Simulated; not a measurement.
**Molecular dynamics of GeH4SCl2 (part 1 of 3)**

System: GeH4SCl2.
Method: RKS B3LYP-D4/def2-SVP.

It belongs to a series of runs on one base structure; here: dynamics from the highest image of the converged band.

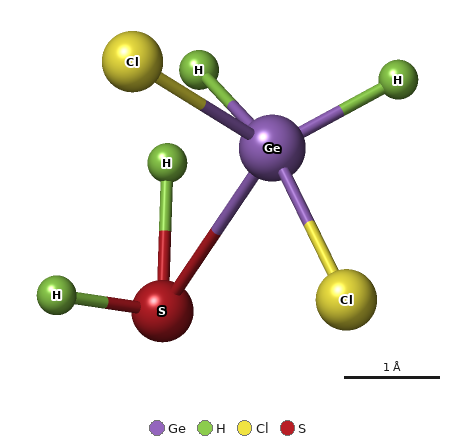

**Figure 1.** The starting structure (ball-and-stick view, seen at a tilt). Sticks mark near contacts. Bond lengths as drawn: Cl–Ge 2.17 to 2.22 Å, Ge–H 1.54 to 1.79 Å, Ge–S 2.58 Å and H–S 1.36 to 1.58 Å.

Input:
```yaml
crystal:
  periodic: [false, false, false]
  atoms:
    - { symbol: Ge, position_ang: [-0.269142, 0.005966, -0.099944] }
    - { symbol: H, position_ang: [-0.190982, -0.801923, 1.495186] }
    - { symbol: H, position_ang: [1.167988, 0.529663, 0.098158] }
    - { symbol: Cl, position_ang: [-0.903007, 1.354478, -1.745981] }
    - { symbol: Cl, position_ang: [-0.625052, -1.926741, -1.026614] }
    - { symbol: S, position_ang: [-2.301279, 0.662219, 1.348043] }
    - { symbol: H, position_ang: [-2.949511, -0.398807, 0.808329] }
    - { symbol: H, position_ang: [-1.130713, -0.297652, 1.795523] }
basis:
  gaussian: { orbitals: def2-SVP }
hamiltonian:
  xc: b3lyp
  dispersion: d4
md:
  timestep: 0.5
  n_steps: 132
  ensemble: nve
  temperature: 100.0
  initial_velocities: maxwell_boltzmann
  seed: 7814
```

Launch command:
```bash
dft run input.yaml --threads 2 --pin off --max-ram 3072MiB --backend cpu --events-out ev --progress --plain --runs-dir out
```

Log:
```
Engine: dft, x86_64-unknown-linux-gnu
Functional definition: B3LYP
  parameter a0 = 0.2
  parameter ax = 0.72
  parameter ac = 0.81
  exchange = (1 - a0 - ax)*slater_x + ax*b88_x + a0*exact_x
  correlation = (1 - ac)*vwn_rpa_c + ac*lyp_c
1071 factors; integrals over basis functions are off by at most 3.0e-4 eV
mean field evaluation 1: about -92446.8904 eV, gradient 2.5e1 eV
mean field evaluation 2: about -92446.1409 eV, gradient 3.3e1 eV
mean field evaluation 4: about -92448.0572 eV, gradient 1.1e0 eV
mean field evaluation 8: about -92448.0722 eV, gradient 1.6e-2 eV
mean field -92448.07221191 eV, -3397.4039902337 hartree, gradient 6.0e-5 eV, S^2 0.000000; 0 other end points of the search recorded, 0 dependent functions left out
the calculation of the forces begins
reference -92448.07245997 eV, -3397.4039993498 hartree; 43, 43 occupied and 63, 63 virtual orbitals, 1071 factors
md step     0: t =     0.00 fs  T =   100.0 K  F+E_penalty+E_count = -92448.48670006 eV  E_kin = 0.077556 eV  conserved = -92448.40914406 eV  (25 SCF iters)
these checks for a lower state are left out or cut short: starts, cluster_reference, orbital_swaps, neighbouring_geometries, increment
1071 factors; integrals over basis functions are off by at most 3.0e-4 eV
mean field evaluation 16: about -92448.0593 eV, gradient 5.6e-1 eV
mean field -92448.07096952 eV, -3397.4039445767 hartree, gradient 1.1e-5 eV, S^2 0.000000; 0 other end points of the search recorded, 0 dependent functions left out
the calculation of the forces begins
reference -92448.07121723 eV, -3397.4039536798 hartree; 43, 43 occupied and 63, 63 virtual orbitals, 1071 factors
md step     1: t =     0.50 fs  T =    98.6 K  F+E_penalty+E_count = -92448.48556966 eV  E_kin = 0.076431 eV  conserved = -92448.40913818 eV  (26 SCF iters)
[... from here on the SCF iterations and repeated set-up lines of each step are left out, up to the last step ...]
md step     2: t =     1.00 fs  T =    93.7 K  F+E_penalty+E_count = -92448.48178944 eV  E_kin = 0.072685 eV  conserved = -92448.40910451 eV  (26 SCF iters)
md step     3: t =     1.50 fs  T =    86.2 K  F+E_penalty+E_count = -92448.47591776 eV  E_kin = 0.066871 eV  conserved = -92448.40904657 eV  (25 SCF iters)
md step     4: t =     2.00 fs  T =    77.3 K  F+E_penalty+E_count = -92448.46889073 eV  E_kin = 0.059918 eV  conserved = -92448.40897311 eV  (25 SCF iters)
md step     5: t =     2.50 fs  T =    68.3 K  F+E_penalty+E_count = -92448.46187998 eV  E_kin = 0.052983 eV  conserved = -92448.40889738 eV  (25 SCF iters)
md step     6: t =     3.00 fs  T =    60.9 K  F+E_penalty+E_count = -92448.45608542 eV  E_kin = 0.047251 eV  conserved = -92448.40883398 eV  (25 SCF iters)
md step     7: t =     3.50 fs  T =    56.4 K  F+E_penalty+E_count = -92448.45250844 eV  E_kin = 0.043713 eV  conserved = -92448.40879500 eV  (26 SCF iters)
md step     8: t =     4.00 fs  T =    55.4 K  F+E_penalty+E_count = -92448.45176488 eV  E_kin = 0.042978 eV  conserved = -92448.40878671 eV  (25 SCF iters)
md step     9: t =     4.50 fs  T =    58.3 K  F+E_penalty+E_count = -92448.45399154 eV  E_kin = 0.045185 eV  conserved = -92448.40880702 eV  (26 SCF iters)
md step    10: t =     5.00 fs  T =    64.5 K  F+E_penalty+E_count = -92448.45887716 eV  E_kin = 0.050031 eV  conserved = -92448.40884657 eV  (25 SCF iters)
md step    11: t =     5.50 fs  T =    73.4 K  F+E_penalty+E_count = -92448.46580667 eV  E_kin = 0.056915 eV  conserved = -92448.40889157 eV  (26 SCF iters)
md step    12: t =     6.00 fs  T =    84.0 K  F+E_penalty+E_count = -92448.47407471 eV  E_kin = 0.065147 eV  conserved = -92448.40892785 eV  (26 SCF iters)
md step    13: t =     6.50 fs  T =    95.6 K  F+E_penalty+E_count = -92448.48310627 eV  E_kin = 0.074161 eV  conserved = -92448.40894497 eV  (29 SCF iters)
md step    14: t =     7.00 fs  T =   107.9 K  F+E_penalty+E_count = -92448.49262538 eV  E_kin = 0.083687 eV  conserved = -92448.40893804 eV  (28 SCF iters)
md step    15: t =     7.50 fs  T =   121.0 K  F+E_penalty+E_count = -92448.50273603 eV  E_kin = 0.093827 eV  conserved = -92448.40890904 eV  (29 SCF iters)
md step    16: t =     8.00 fs  T =   135.4 K  F+E_penalty+E_count = -92448.51390127 eV  E_kin = 0.105035 eV  conserved = -92448.40886662 eV  (31 SCF iters)
md step    17: t =     8.50 fs  T =   152.1 K  F+E_penalty+E_count = -92448.52682594 eV  E_kin = 0.118001 eV  conserved = -92448.40882452 eV  (31 SCF iters)
md step    18: t =     9.00 fs  T =   172.1 K  F+E_penalty+E_count = -92448.54225896 eV  E_kin = 0.133459 eV  conserved = -92448.40879956 eV  (27 SCF iters)
md step    19: t =     9.50 fs  T =   195.9 K  F+E_penalty+E_count = -92448.56073914 eV  E_kin = 0.151926 eV  conserved = -92448.40881284 eV  (29 SCF iters)
md step    20: t =    10.00 fs  T =   223.6 K  F+E_penalty+E_count = -92448.58230222 eV  E_kin = 0.173419 eV  conserved = -92448.40888354 eV  (30 SCF iters)
md step    21: t =    10.50 fs  T =   254.2 K  F+E_penalty+E_count = -92448.60621005 eV  E_kin = 0.197185 eV  conserved = -92448.40902480 eV  (30 SCF iters)
md step    22: t =    11.00 fs  T =   285.7 K  F+E_penalty+E_count = -92448.63078932 eV  E_kin = 0.221556 eV  conserved = -92448.40923300 eV  (30 SCF iters, 3 dispersion substeps)
md step    23: t =    11.50 fs  T =   314.7 K  F+E_penalty+E_count = -92448.65352714 eV  E_kin = 0.244056 eV  conserved = -92448.40947138 eV  (30 SCF iters, 3 dispersion substeps)
md step    24: t =    12.00 fs  T =   337.8 K  F+E_penalty+E_count = -92448.67161568 eV  E_kin = 0.261946 eV  conserved = -92448.40966924 eV  (30 SCF iters, 3 dispersion substeps)
md step    25: t =    12.50 fs  T =   352.4 K  F+E_penalty+E_count = -92448.68300983 eV  E_kin = 0.273281 eV  conserved = -92448.40972926 eV  (30 SCF iters, 3 dispersion substeps)
md step    26: t =    13.00 fs  T =   358.8 K  F+E_penalty+E_count = -92448.68780897 eV  E_kin = 0.278237 eV  conserved = -92448.40957198 eV  (30 SCF iters, 3 dispersion substeps)
md step    27: t =    13.50 fs  T =   361.1 K  F+E_penalty+E_count = -92448.68928470 eV  E_kin = 0.280079 eV  conserved = -92448.40920594 eV  (29 SCF iters, 3 dispersion substeps)
md step    28: t =    14.00 fs  T =   367.2 K  F+E_penalty+E_count = -92448.69357400 eV  E_kin = 0.284794 eV  conserved = -92448.40878042 eV  (29 SCF iters, 3 dispersion substeps)
md step    29: t =    14.50 fs  T =   385.4 K  F+E_penalty+E_count = -92448.70742523 eV  E_kin = 0.298897 eV  conserved = -92448.40852799 eV  (29 SCF iters, 3 dispersion substeps)
md step    30: t =    15.00 fs  T =   420.5 K  F+E_penalty+E_count = -92448.73476935 eV  E_kin = 0.326141 eV  conserved = -92448.40862828 eV  (29 SCF iters, 3 dispersion substeps)
md step    31: t =    15.50 fs  T =   470.8 K  F+E_penalty+E_count = -92448.77416689 eV  E_kin = 0.365098 eV  conserved = -92448.40906871 eV  (29 SCF iters, 3 dispersion substeps)
md step    32: t =    16.00 fs  T =   527.9 K  F+E_penalty+E_count = -92448.81905432 eV  E_kin = 0.409409 eV  conserved = -92448.40964503 eV  (29 SCF iters, 3 dispersion substeps)
md step    33: t =    16.50 fs  T =   581.1 K  F+E_penalty+E_count = -92448.86075209 eV  E_kin = 0.450649 eV  conserved = -92448.41010279 eV  (29 SCF iters, 3 dispersion substeps)
md step    34: t =    17.00 fs  T =   621.4 K  F+E_penalty+E_count = -92448.89223811 eV  E_kin = 0.481951 eV  conserved = -92448.41028745 eV  (28 SCF iters, 3 dispersion substeps)
md step    35: t =    17.50 fs  T =   645.1 K  F+E_penalty+E_count = -92448.91052509 eV  E_kin = 0.500332 eV  conserved = -92448.41019269 eV  (29 SCF iters, 3 dispersion substeps)
md step    36: t =    18.00 fs  T =   653.7 K  F+E_penalty+E_count = -92448.91686597 eV  E_kin = 0.506952 eV  conserved = -92448.40991429 eV  (29 SCF iters, 3 dispersion substeps)
md step    37: t =    18.50 fs  T =   652.2 K  F+E_penalty+E_count = -92448.91539983 eV  E_kin = 0.505825 eV  conserved = -92448.40957450 eV  (26 SCF iters, 3 dispersion substeps)
md step    38: t =    19.00 fs  T =   647.4 K  F+E_penalty+E_count = -92448.91132981 eV  E_kin = 0.502061 eV  conserved = -92448.40926882 eV  (29 SCF iters, 3 dispersion substeps)
md step    39: t =    19.50 fs  T =   645.2 K  F+E_penalty+E_count = -92448.90944602 eV  E_kin = 0.500399 eV  conserved = -92448.40904653 eV  (29 SCF iters, 3 dispersion substeps)
md step    40: t =    20.00 fs  T =   650.4 K  F+E_penalty+E_count = -92448.91330960 eV  E_kin = 0.504391 eV  conserved = -92448.40891853 eV  (29 SCF iters, 3 dispersion substeps)
md step    41: t =    20.50 fs  T =   665.5 K  F+E_penalty+E_count = -92448.92502063 eV  E_kin = 0.516147 eV  conserved = -92448.40887385 eV  (28 SCF iters, 3 dispersion substeps)
md step    42: t =    21.00 fs  T =   691.7 K  F+E_penalty+E_count = -92448.94533518 eV  E_kin = 0.536439 eV  conserved = -92448.40889581 eV  (29 SCF iters, 3 dispersion substeps)
md step    43: t =    21.50 fs  T =   728.4 K  F+E_penalty+E_count = -92448.97389706 eV  E_kin = 0.564926 eV  conserved = -92448.40897101 eV  (28 SCF iters, 3 dispersion substeps)
md step    44: t =    22.00 fs  T =   774.1 K  F+E_penalty+E_count = -92449.00943825 eV  E_kin = 0.600345 eV  conserved = -92448.40909287 eV  (28 SCF iters, 3 dispersion substeps)
md step    45: t =    22.50 fs  T =   826.0 K  F+E_penalty+E_count = -92449.04989254 eV  E_kin = 0.640633 eV  conserved = -92448.40925910 eV  (29 SCF iters, 3 dispersion substeps)
md step    46: t =    23.00 fs  T =   880.6 K  F+E_penalty+E_count = -92449.09245136 eV  E_kin = 0.682985 eV  conserved = -92448.40946653 eV  (29 SCF iters, 3 dispersion substeps)
md step    47: t =    23.50 fs  T =   933.4 K  F+E_penalty+E_count = -92449.13364556 eV  E_kin = 0.723941 eV  conserved = -92448.40970424 eV  (28 SCF iters, 3 dispersion substeps)
md step    48: t =    24.00 fs  T =   979.5 K  F+E_penalty+E_count = -92449.16956856 eV  E_kin = 0.759630 eV  conserved = -92448.40993904 eV  (29 SCF iters, 3 dispersion substeps)
md step    49: t =    24.50 fs  T =  1013.8 K  F+E_penalty+E_count = -92449.19639348 eV  E_kin = 0.786277 eV  conserved = -92448.41011600 eV  (29 SCF iters, 3 dispersion substeps)
md step    50: t =    25.00 fs  T =  1032.9 K  F+E_penalty+E_count = -92449.21124576 eV  E_kin = 0.801088 eV  conserved = -92448.41015787 eV  (29 SCF iters, 3 dispersion substeps)
md step    51: t =    25.50 fs  T =  1035.9 K  F+E_penalty+E_count = -92449.21336464 eV  E_kin = 0.803373 eV  conserved = -92448.40999187 eV  (29 SCF iters, 3 dispersion substeps)
md step    52: t =    26.00 fs  T =  1025.8 K  F+E_penalty+E_count = -92449.20516174 eV  E_kin = 0.795568 eV  conserved = -92448.40959390 eV  (29 SCF iters, 3 dispersion substeps)
md step    53: t =    26.50 fs  T =  1010.2 K  F+E_penalty+E_count = -92449.19250123 eV  E_kin = 0.783460 eV  conserved = -92448.40904151 eV  (28 SCF iters, 3 dispersion substeps)
md step    54: t =    27.00 fs  T =   999.2 K  F+E_penalty+E_count = -92449.18348843 eV  E_kin = 0.774968 eV  conserved = -92448.40852058 eV  (29 SCF iters, 3 dispersion substeps)
md step    55: t =    27.50 fs  T =  1002.5 K  F+E_penalty+E_count = -92449.18571844 eV  E_kin = 0.777468 eV  conserved = -92448.40825093 eV  (29 SCF iters, 3 dispersion substeps)
md step    56: t =    28.00 fs  T =  1024.7 K  F+E_penalty+E_count = -92449.20308429 eV  E_kin = 0.794726 eV  conserved = -92448.40835864 eV  (27 SCF iters, 3 dispersion substeps)
md step    57: t =    28.50 fs  T =  1063.9 K  F+E_penalty+E_count = -92449.23394555 eV  E_kin = 0.825150 eV  conserved = -92448.40879547 eV  (28 SCF iters, 3 dispersion substeps)
md step    58: t =    29.00 fs  T =  1112.0 K  F+E_penalty+E_count = -92449.27181201 eV  E_kin = 0.862439 eV  conserved = -92448.40937279 eV  (28 SCF iters, 3 dispersion substeps)
md step    59: t =    29.50 fs  T =  1158.1 K  F+E_penalty+E_count = -92449.30806871 eV  E_kin = 0.898190 eV  conserved = -92448.40987842 eV  (26 SCF iters, 3 dispersion substeps)
md step    60: t =    30.00 fs  T =  1192.6 K  F+E_penalty+E_count = -92449.33508485 eV  E_kin = 0.924901 eV  conserved = -92448.41018363 eV  (26 SCF iters, 3 dispersion substeps)
md step    61: t =    30.50 fs  T =  1209.4 K  F+E_penalty+E_count = -92449.34821428 eV  E_kin = 0.937954 eV  conserved = -92448.41026022 eV  (26 SCF iters, 3 dispersion substeps)
md step    62: t =    31.00 fs  T =  1207.1 K  F+E_penalty+E_count = -92449.34630580 eV  E_kin = 0.936158 eV  conserved = -92448.41014739 eV  (26 SCF iters, 3 dispersion substeps)
md step    63: t =    31.50 fs  T =  1187.9 K  F+E_penalty+E_count = -92449.33117953 eV  E_kin = 0.921274 eV  conserved = -92448.40990565 eV  (26 SCF iters, 3 dispersion substeps)
md step    64: t =    32.00 fs  T =  1156.8 K  F+E_penalty+E_count = -92449.30673717 eV  E_kin = 0.897150 eV  conserved = -92448.40958750 eV  (26 SCF iters, 3 dispersion substeps)
md step    65: t =    32.50 fs  T =  1120.3 K  F+E_penalty+E_count = -92449.27813201 eV  E_kin = 0.868898 eV  conserved = -92448.40923393 eV  (25 SCF iters, 3 dispersion substeps)
md step    66: t =    33.00 fs  T =  1085.9 K  F+E_penalty+E_count = -92449.25108566 eV  E_kin = 0.842204 eV  conserved = -92448.40888194 eV  (26 SCF iters, 3 dispersion substeps)
md step    67: t =    33.50 fs  T =  1060.8 K  F+E_penalty+E_count = -92449.23125455 eV  E_kin = 0.822680 eV  conserved = -92448.40857444 eV  (25 SCF iters, 3 dispersion substeps)
md step    68: t =    34.00 fs  T =  1051.1 K  F+E_penalty+E_count = -92449.22352641 eV  E_kin = 0.815165 eV  conserved = -92448.40836136 eV  (26 SCF iters, 3 dispersion substeps)
md step    69: t =    34.50 fs  T =  1061.1 K  F+E_penalty+E_count = -92449.23123701 eV  E_kin = 0.822948 eV  conserved = -92448.40828930 eV  (26 SCF iters, 3 dispersion substeps)
md step    70: t =    35.00 fs  T =  1092.2 K  F+E_penalty+E_count = -92449.25544580 eV  E_kin = 0.847056 eV  conserved = -92448.40838997 eV  (26 SCF iters, 3 dispersion substeps)
md step    71: t =    35.50 fs  T =  1142.2 K  F+E_penalty+E_count = -92449.29447584 eV  E_kin = 0.885810 eV  conserved = -92448.40866542 eV  (26 SCF iters, 3 dispersion substeps)
md step    72: t =    36.00 fs  T =  1205.4 K  F+E_penalty+E_count = -92449.34391599 eV  E_kin = 0.934834 eV  conserved = -92448.40908219 eV  (26 SCF iters, 3 dispersion substeps)
md step    73: t =    36.50 fs  T =  1273.4 K  F+E_penalty+E_count = -92449.39716930 eV  E_kin = 0.987593 eV  conserved = -92448.40957620 eV  (26 SCF iters, 3 dispersion substeps)
md step    74: t =    37.00 fs  T =  1336.4 K  F+E_penalty+E_count = -92449.44650397 eV  E_kin = 1.036448 eV  conserved = -92448.41005578 eV  (28 SCF iters, 3 dispersion substeps)
md step    75: t =    37.50 fs  T =  1384.9 K  F+E_penalty+E_count = -92449.48451454 eV  E_kin = 1.074102 eV  conserved = -92448.41041220 eV  (29 SCF iters, 3 dispersion substeps)
md step    76: t =    38.00 fs  T =  1412.3 K  F+E_penalty+E_count = -92449.50583613 eV  E_kin = 1.095302 eV  conserved = -92448.41053374 eV  (29 SCF iters, 3 dispersion substeps)
md step    77: t =    38.50 fs  T =  1416.4 K  F+E_penalty+E_count = -92449.50884873 eV  E_kin = 1.098509 eV  conserved = -92448.41033974 eV  (25 SCF iters, 3 dispersion substeps)
md step    78: t =    39.00 fs  T =  1401.6 K  F+E_penalty+E_count = -92449.49683370 eV  E_kin = 1.087000 eV  conserved = -92448.40983393 eV  (29 SCF iters, 3 dispersion substeps)
md step    79: t =    39.50 fs  T =  1377.9 K  F+E_penalty+E_count = -92449.47778593 eV  E_kin = 1.068633 eV  conserved = -92448.40915300 eV  (29 SCF iters, 3 dispersion substeps)
md step    80: t =    40.00 fs  T =  1358.6 K  F+E_penalty+E_count = -92449.46224659 eV  E_kin = 1.053699 eV  conserved = -92448.40854785 eV  (29 SCF iters, 3 dispersion substeps)
md step    81: t =    40.50 fs  T =  1355.5 K  F+E_penalty+E_count = -92449.45950579 eV  E_kin = 1.051237 eV  conserved = -92448.40826855 eV  (29 SCF iters, 3 dispersion substeps)
md step    82: t =    41.00 fs  T =  1373.8 K  F+E_penalty+E_count = -92449.47388876 eV  E_kin = 1.065475 eV  conserved = -92448.40841357 eV  (29 SCF iters, 3 dispersion substeps)
```

The B3LYP-D4/def2-SVP dynamics run behind this (8 atoms in its input) took 8.7 min on 2 threads of Intel Xeon Platinum 8259CL (Skylake/Cascade Lake), with a peak memory of 0.29 GiB. The host was shared with other jobs. The program was a development build.
